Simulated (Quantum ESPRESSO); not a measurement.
# Tuning the work function of Al(100), part 4 of 8

Wanted: work-function changes of Al(100) along a row of adsorbates.

Quantum ESPRESSO 7.5; plane-wave DFT, PBE, GBRV ultrasoft pseudopotentials.

So far. Step 4 (Projections on atomic orbitals, clean face): The atomic orbitals miss 1.5 % of the occupied states; for empty states the projections can miss much more. Step 5 (Relaxation with pw.x, O overlayer): The relaxation lowers the energy by 20 meV an atom. On the free atoms the largest force ends at 0.016 eV/Å.

### 6. SCF with pw.x, O overlayer

O.esm.in

```
&control
  prefix = 'O.esm'
  outdir = './out'
  pseudo_dir = './pseudo'
  calculation = 'scf'
  tprnfor = .true.
/
&system
  ibrav = 0
  nat = 6
  ntyp = 2
  ecutwfc = 40
  ecutrho = 200
  occupations = 'smearing'
  smearing = 'mv'
  degauss = 0.02
  assume_isolated = 'esm'
  esm_bc = 'bc1'
/
&electrons
  conv_thr = 1e-07
  mixing_beta = 0.4
  electron_maxstep = 120
  mixing_mode = 'local-TF'
/
ATOMIC_SPECIES
  Al  26.9815  al_pbe_v1.uspp.F.UPF
  O   15.9990  o_pbe_v1.2.uspp.F.UPF
CELL_PARAMETERS angstrom
  2.86378246380552 0.00000000000000 0.00000000000000
  0.00000000000000 2.86378246380552 0.00000000000000
  0.00000000000000 0.00000000000000 27.10000000000000
ATOMIC_POSITIONS crystal
  Al  0.000000000000 0.000000000000 -0.165376854700
  Al  0.500000000000 0.500000000000 -0.090653607400
  Al  0.000000000000 0.000000000000 -0.015930360200
  Al  0.500000000000 0.500000000000 0.060037735700
  Al  0.000000000000 0.000000000000 0.143879825200
  O   0.500000000000 0.500000000000 0.165376854700
K_POINTS automatic
  8 8 1 0 0 0
```

Run with:

```sh
$ OMP_NUM_THREADS=1 mpirun -n 4 pw.x -nk 4 -in O.esm.in > O.esm.out
```

The program printed:

```text
[banner, memory and clock lines left out]
Program PWSCF v.7.5 starts
[citation notice left out]

[...]
Message from routine setup:
[...]
bravais-lattice index     =            0
     lattice parameter (alat)  =       5.4118  a.u.
     unit-cell volume          =    1499.8435 (a.u.)^3
     number of atoms/cell      =            6
     number of atomic types    =            2
     number of electrons       =        21.00
     number of Kohn-Sham states=           15
     kinetic-energy cutoff     =      40.0000  Ry
     charge density cutoff     =     200.0000  Ry
     scf convergence threshold =      1.0E-07
     mixing beta               =       0.4000
     number of iterations used =            8  local-TF  mixing
     Exchange-correlation= SLA  PW   PBE  PBE
                           (   1   4   3   4   0   0   0)

     Effective Screening Medium Method
     Boundary Conditions: Vacuum-Slab-Vacuum
     total charge in unit cell        =   0.0000
     grid points for fit at edges     =        4

[...]
PseudoPot. # 1 for Al read from file:
     ./pseudo/al_pbe_v1.uspp.F.UPF
     Pseudo is Ultrasoft + core correction, Zval =  3.0
     Generated by new atomic code, or converted to UPF format
     Using radial grid of  893 points,  3 beta functions with:
                l(1) =   0
                l(2) =   1
                l(3) =   2
     Q(r) pseudized with  8 coefficients,  rinner =    0.900   0.900   0.900
                                                       0.900   0.900

     PseudoPot. # 2 for O  read from file:
     ./pseudo/o_pbe_v1.2.uspp.F.UPF
     Pseudo is Ultrasoft + core correction, Zval =  6.0
     Generated by new atomic code, or converted to UPF format
     Using radial grid of  737 points,  5 beta functions with:
                l(1) =   0
                l(2) =   0
                l(3) =   1
                l(4) =   1
                l(5) =   2
     Q(r) pseudized with  8 coefficients,  rinner =    0.900   0.900   0.900
                                                       0.900   0.900

     atomic species   valence    mass     pseudopotential
     Al                3.00    26.98150     Al( 1.00)
     O                 6.00    15.99900     O ( 1.00)

      8 Sym. Ops. (no inversion) found

[...]
number of k points=    15  Marzari-Vanderbilt smearing, width (Ry)=  0.0200
[...]
Dense  grid:    71623 G-vectors     FFT dimensions: (  25,  25, 240)

     Smooth grid:    51267 G-vectors     FFT dimensions: (  24,  24, 216)

     Initial potential from superposition of free atoms

     starting charge      20.9877, renormalised to      21.0000

     negative rho (up, down):  2.183E-04 0.000E+00
     Starting wfcs are   24 randomized atomic wfcs

     per-process dynamical memory:    52.4 Mb

     Self-consistent Calculation

     iteration #  1     ecut=    40.00 Ry     beta= 0.40
     Davidson diagonalization with overlap
     ethr =  1.00E-02,  avg # of iterations =  4.8

     negative rho (up, down):  1.638E-06 0.000E+00

     total energy              =     -65.70177943 Ry
     estimated scf accuracy    <       0.61358961 Ry

     iteration #  2     ecut=    40.00 Ry     beta= 0.40
[...]
total energy              =     -65.69603039 Ry
     estimated scf accuracy    <       0.25308275 Ry

     iteration #  3     ecut=    40.00 Ry     beta= 0.40
[...]
negative rho (up, down):  7.688E-06 0.000E+00

[...]
total energy              =     -65.95295152 Ry
     estimated scf accuracy    <       0.21674295 Ry

     iteration #  4     ecut=    40.00 Ry     beta= 0.40
[...]
total energy              =     -65.78939461 Ry
     estimated scf accuracy    <       0.92326050 Ry

     iteration #  5     ecut=    40.00 Ry     beta= 0.40
[...]
negative rho (up, down):  6.992E-06 0.000E+00

[...]
total energy              =     -65.86258437 Ry
     estimated scf accuracy    <       0.05822489 Ry

     iteration #  6     ecut=    40.00 Ry     beta= 0.40
[...]
negative rho (up, down):  3.003E-05 0.000E+00

[...]
total energy              =     -65.88086253 Ry
     estimated scf accuracy    <       0.03567051 Ry

[...]
iteration # 27     ecut=    40.00 Ry     beta= 0.40
[...]
negative rho (up, down):  2.732E-04 0.000E+00

[...]
total energy              =     -65.87950222 Ry
     estimated scf accuracy    <       0.00000333 Ry

     iteration # 28     ecut=    40.00 Ry     beta= 0.40
[...]
negative rho (up, down):  2.722E-04 0.000E+00

[...]
total energy              =     -65.87949916 Ry
     estimated scf accuracy    <       0.00000029 Ry

     iteration # 29     ecut=    40.00 Ry     beta= 0.40
[...]
negative rho (up, down):  2.840E-04 0.000E+00

[...]
total energy              =     -65.87949843 Ry
     estimated scf accuracy    <       0.00000018 Ry

     iteration # 30     ecut=    40.00 Ry     beta= 0.40
[...]
negative rho (up, down):  2.932E-04 0.000E+00

[...]
End of self-consistent calculation

          k = 0.0000 0.0000 0.0000 (  6479 PWs)   bands (ev):

   -24.6067 -14.6863 -13.6328 -12.1061 -10.3334  -8.7968  -8.7968  -8.1520
    -6.5554  -4.4265  -2.2727  -0.6870  -0.3784   0.2200   0.6530

          k = 0.0000 0.1250 0.0000 (  6455 PWs)   bands (ev):

   -24.5060 -14.4069 -13.3677 -11.8829 -10.1591  -9.5884  -8.7406  -7.9223
    -6.2219  -3.8808  -2.0119  -1.5150  -0.5504  -0.4191  -0.1136

[...]
the Fermi energy is    -4.0643 ev

!    total energy              =     -65.87949541 Ry
     estimated scf accuracy    <       0.00000006 Ry
     smearing contrib. (-TS)   =       0.00012559 Ry
     internal energy E=F+TS    =     -65.87962100 Ry

     The total energy is F=E-TS. E is the sum of the following terms:
     one-electron contribution =    1363.82846553 Ry
     hartree contribution      =    -679.70961002 Ry
     xc contribution           =     -28.56333446 Ry
     ewald contribution        =    -721.43514205 Ry

     convergence has been achieved in  30 iterations

     negative rho (up, down):  2.932E-04 0.000E+00

     Forces acting on atoms (cartesian axes, Ry/au):

     atom    1 type  1   force =     0.00000000    0.00000000   -0.00520401
     atom    2 type  1   force =     0.00000000    0.00000000    0.01356715
     atom    3 type  1   force =     0.00000000    0.00000000   -0.00813871
     atom    4 type  1   force =     0.00000000    0.00000000   -0.00002879
     atom    5 type  1   force =     0.00000000    0.00000000    0.00000357
     atom    6 type  2   force =     0.00000000    0.00000000   -0.00023417

     Total force =     0.016657     Total SCF correction =     0.000454

[...]
```

Wall time 44 s (4 MPI ranks of Arm Neoverse V1, shared host); peak memory 0.49 GiB.

Read from the output:

```
free energy                                                    : -896.3362 eV
Fermi energy                                                   : -4.064 eV
vacuum line at the lower end of the cell, over the Fermi level : 4.282 eV
vacuum line at the upper end of the cell, over the Fermi level : 3.847 eV
```

The potential energy, planar mean oscillates, so the rows of the table below give means over windows of 2.03 Å about each position, cut where the curve ends. Its maxima inside the range that stand out by 2 % of the span (Å: eV): -3.5: -2.07, -1.5: -1.83, 0.6: -1.73, 2.7: -0.640. Its minima: -4.5: -11.8, -2.5: -11.9, -0.5: -11.9, 1.6: -11.9, 4.3: -17.1.

Electrostatic potential energy of an electron; zero at the Fermi level. The potential energy, planar mean by z; means over each step:

```
 z (Å)  potential energy, planar mean (eV)
-12.54                                4.28
-10.51                                4.28
 -8.48                                4.28
 -6.45                                3.43
 -4.42                               -6.41
 -2.39                               -6.67
 -0.36                               -6.60
  1.67                               -6.48
  3.70                               -9.88
  5.73                                1.72
  7.76                                3.84
  9.79                                3.85
 11.82                                3.85
```

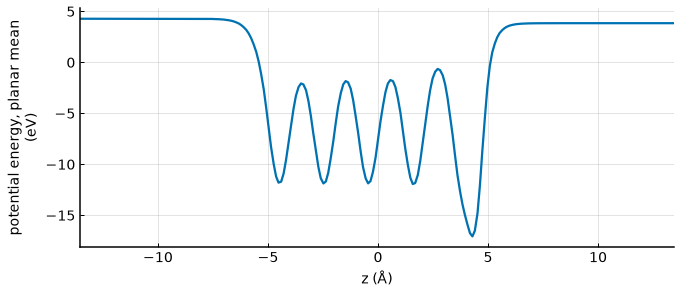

Potential energy, planar mean, plotted against z.

The covered face stands at 3.85 eV against 4.20 eV when clean.

Inside the slab this potential holds the local part of the pseudopotentials, which can be repulsive at the nuclei; only its value in the vacuum has a meaning of its own.

### 7. Projections on atomic orbitals, O overlayer

O.pdos.in

```
&projwfc
  prefix = 'O.esm'
  outdir = './out'
  filpdos = 'O.pdos'
  Emin = -12.064
  Emax = -0.064
  DeltaE = 0.1
  ngauss = 0
  degauss = 0.01
/
```

Run with:

```sh
$ OMP_NUM_THREADS=1 mpirun -n 4 projwfc.x -in O.pdos.in > O.pdos.out
```

The program printed:

```text
[banner, memory and clock lines left out]
Program PROJWFC v.7.5 starts

          URL

     ./out/O.esm.save/

     IMPORTANT: XC functional enforced from input :
     Exchange-correlation= PBE
                           (   1   4   3   4   0   0   0)
     Any further DFT definition will be discarded
     Please, verify this is what you really want

     negative rho (up, down):  2.932E-04 0.000E+00

     Gaussian broadening (read from input): ngauss,degauss=   0    0.010000

     Calling projwave ....
     one sub-group per band group will be used

     linear algebra parallelized on   4 procs

  Problem Sizes
  natomwfc =           24
  nx       =           12
  nbnd     =           15
  nkstot   =           15
  npwx     =         1720
  nkb      =           58

     Atomic states used for projection
     (read from pseudopotential files):

     state #   1: atom   1 (Al ), wfc  1 (l=0 m= 1)
     state #   2: atom   1 (Al ), wfc  2 (l=1 m= 1)
     state #   3: atom   1 (Al ), wfc  2 (l=1 m= 2)
     state #   4: atom   1 (Al ), wfc  2 (l=1 m= 3)
     state #   5: atom   2 (Al ), wfc  1 (l=0 m= 1)
     state #   6: atom   2 (Al ), wfc  2 (l=1 m= 1)
     state #   7: atom   2 (Al ), wfc  2 (l=1 m= 2)
     state #   8: atom   2 (Al ), wfc  2 (l=1 m= 3)
     state #   9: atom   3 (Al ), wfc  1 (l=0 m= 1)
     state #  10: atom   3 (Al ), wfc  2 (l=1 m= 1)
     state #  11: atom   3 (Al ), wfc  2 (l=1 m= 2)
     state #  12: atom   3 (Al ), wfc  2 (l=1 m= 3)
     state #  13: atom   4 (Al ), wfc  1 (l=0 m= 1)
     state #  14: atom   4 (Al ), wfc  2 (l=1 m= 1)
     state #  15: atom   4 (Al ), wfc  2 (l=1 m= 2)
     state #  16: atom   4 (Al ), wfc  2 (l=1 m= 3)
     state #  17: atom   5 (Al ), wfc  1 (l=0 m= 1)
     state #  18: atom   5 (Al ), wfc  2 (l=1 m= 1)
     state #  19: atom   5 (Al ), wfc  2 (l=1 m= 2)
     state #  20: atom   5 (Al ), wfc  2 (l=1 m= 3)
     state #  21: atom   6 (O  ), wfc  1 (l=0 m= 1)
     state #  22: atom   6 (O  ), wfc  2 (l=1 m= 1)
     state #  23: atom   6 (O  ), wfc  2 (l=1 m= 2)
     state #  24: atom   6 (O  ), wfc  2 (l=1 m= 3)

[... projections of each state ...]
Lowdin Charges:

     Atom #   1: total charge =   2.9498, s =  1.1148,
     Atom #   1: total charge =   2.9498, p =  1.8350, pz=  0.5693, px=  0.6328, py=  0.6328,
     Atom #   2: total charge =   2.9663, s =  0.9238,
     Atom #   2: total charge =   2.9663, p =  2.0426, pz=  0.6755, px=  0.6835, py=  0.6835,
     Atom #   3: total charge =   2.9672, s =  0.9421,
     Atom #   3: total charge =   2.9672, p =  2.0251, pz=  0.6657, px=  0.6797, py=  0.6797,
     Atom #   4: total charge =   2.9693, s =  0.9665,
     Atom #   4: total charge =   2.9693, p =  2.0028, pz=  0.6506, px=  0.6761, py=  0.6761,
     Atom #   5: total charge =   2.1034, s =  0.7241,
     Atom #   5: total charge =   2.1034, p =  1.3792, pz=  0.4989, px=  0.4402, py=  0.4402,
     Atom #   6: total charge =   6.7676, s =  1.7402,
     Atom #   6: total charge =   6.7676, p =  5.0274, pz=  1.8067, px=  1.6104, py=  1.6104,
     Spilling Parameter:   0.0132

Note: The following floating-point exceptions are signalling: IEEE_DIVIDE_BY_ZERO IEEE_UNDERFLOW_FLAG
Note: The following floating-point exceptions are signalling: IEEE_DIVIDE_BY_ZERO IEEE_UNDERFLOW_FLAG
Note: The following floating-point exceptions are signalling: IEEE_DIVIDE_BY_ZERO IEEE_UNDERFLOW_FLAG
Note: The following floating-point exceptions are signalling: IEEE_DIVIDE_BY_ZERO IEEE_UNDERFLOW_FLAG
```

It took 0.89 s on 4 MPI ranks; peak memory 0.1 GiB; 3.3 s of CPU time.

Numbers from this step:

```
spilling of the projection : 0.0132
```

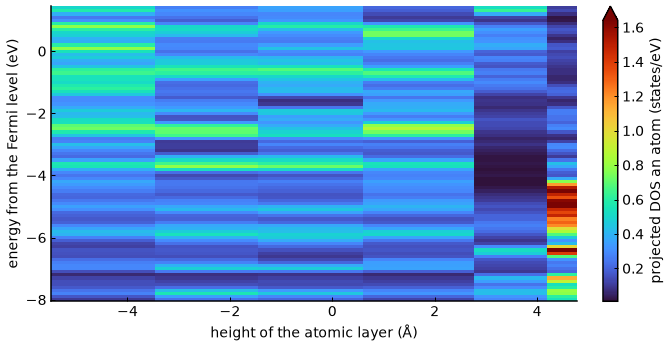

Projected DOS an atom over height of the atomic layer and energy from the Fermi level. Columns are the atomic layers from the bottom up.

The atomic orbitals miss 1.3 % of the occupied states; for empty states the projections can miss much more.

[end of part 4 of 8]

[Logs are printed without paths, hosts, clocks, repeated set-up lines and the standing remarks that a program may print on its own settings, such as how far it seeks lower states.]

[Hosts, paths, dates, database ids (printed as entryN), source tags and the programs' standing remarks are cut or masked in the printed files.]

[Maps of the electrostatic potential energy from the unnamed code leave out the sawtooth potential of an applied field or a dipole correction, so their vacuum need not be flat; planar profiles and work functions include it.]
